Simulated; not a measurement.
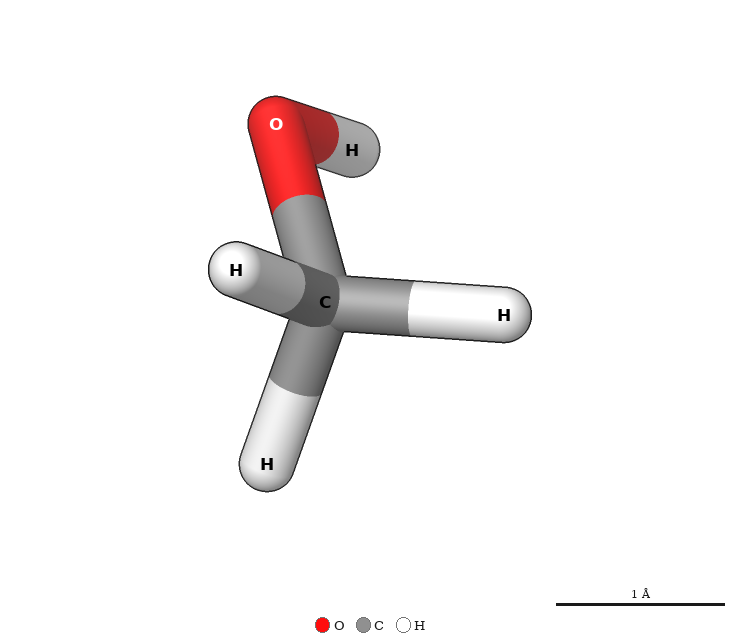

A stick model of a molecule. Every bond is drawn as one stick, whatever its order.

The geometry was computed by an optimisation with PBE0-D4/def2-TZVP.

> Which formula does it have?

CH₄O, 6 atoms: 1 carbon, 4 hydrogen and 1 oxygen.

> How many bonds of each kind are drawn?

3 C–H, 1 C–O, 1 O–H. Sticks follow a distance rule.

> How many atoms are distinct by symmetry?

5: 1 O, 1 C, 1 H, 2 H, 1 H.

More results for the same structure follow; atom numbers are the same in all pictures, views and colours differ.

**Geometry**

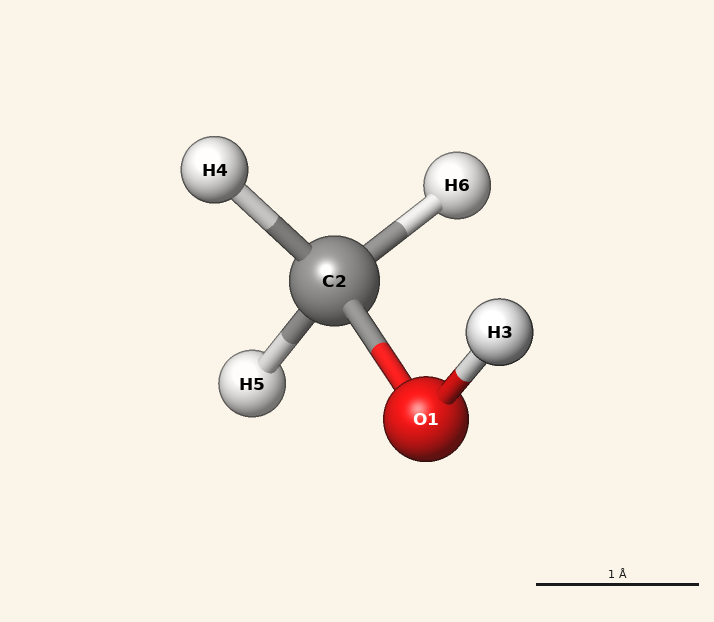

Atoms carry their numbers in the input.

Give the bond lengths.

| bond | length (Å) |
| --- | --- |
| O1–C2 | 1.409 |
| O1–H3 | 0.959 |
| C2–H4 | 1.097 |
| C2–H5 | 1.090 |
| C2–H6 | 1.097 |

**Electronic properties**

Level of theory: RKS PBE0-D4/def2-TZVPP.

> Estimate the HOMO energy (Kohn–Sham orbital).

−7.89 eV.

> What is the LUMO energy (Kohn–Sham orbital)?

1.10 eV.

**Dipole moment**

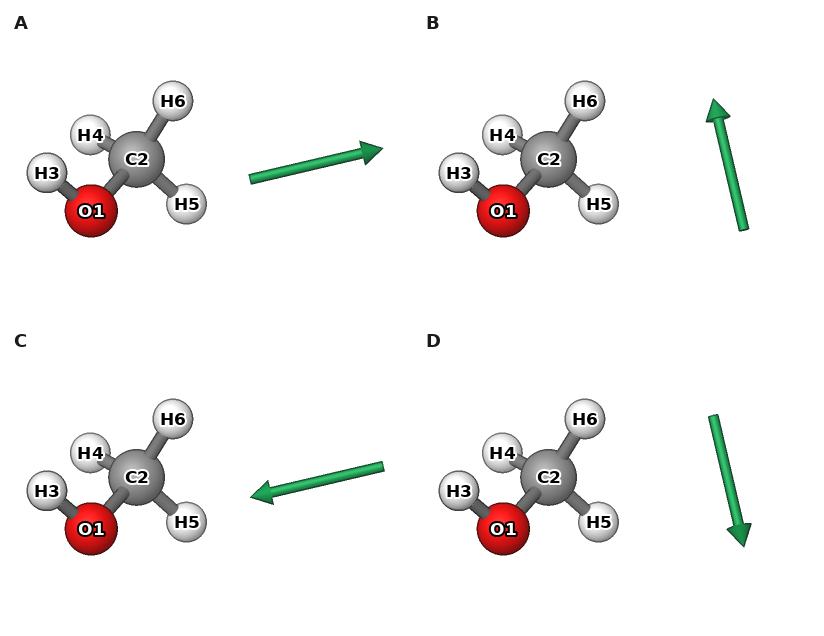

The same molecule four times, each with an arrow. Level of theory: RKS PBE0-D4/def2-TZVP.

> Which arrow points along the dipole moment, from the negative to the positive end?

B. The dipole moment is 1.67 D; it points from the side of O1, H5 to the side of H4, H6 (the outermost atoms at the two ends).

**Vibrations**

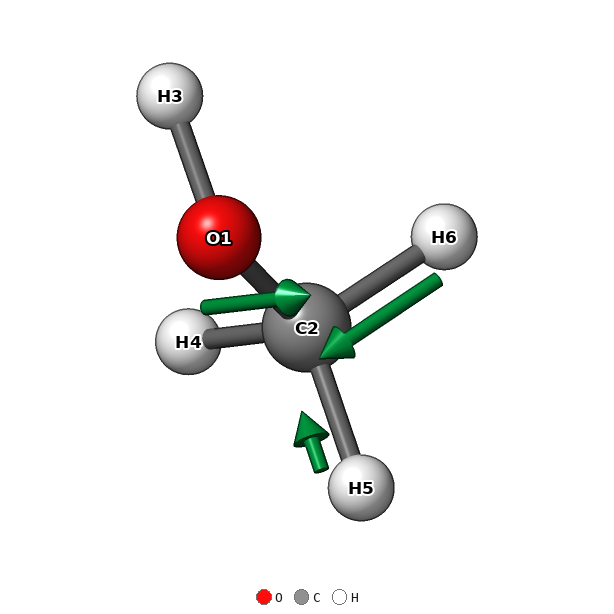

The arrows show one normal mode. Harmonic vibrations computed with RKS PBE0-D4/def2-TZVP at a stationary point of the same level.

> Describe the motion.

Mostly in-phase stretching of 2 C–H bonds.

> Estimate its harmonic wavenumber.

3005 cm⁻¹; it is mode 9 of 12 counted from the lowest.

Wall time of the runs with 6 atoms in the input: PBE0-D4/def2-TZVPP, 1.3 s; PBE0-D4/def2-TZVP relaxation, 7 s; PBE0-D4/def2-TZVP vibrational analysis, 40 s. They ran on 4 threads of Intel Xeon at 2.5 GHz. Launch command: `dft run in.yaml --threads 4 --pin off --events-out ev --progress --plain --max-ram 9574MiB`. This isn't a like-for-like benchmark. The hosts were shared, so the times are rough. The program was a development build.
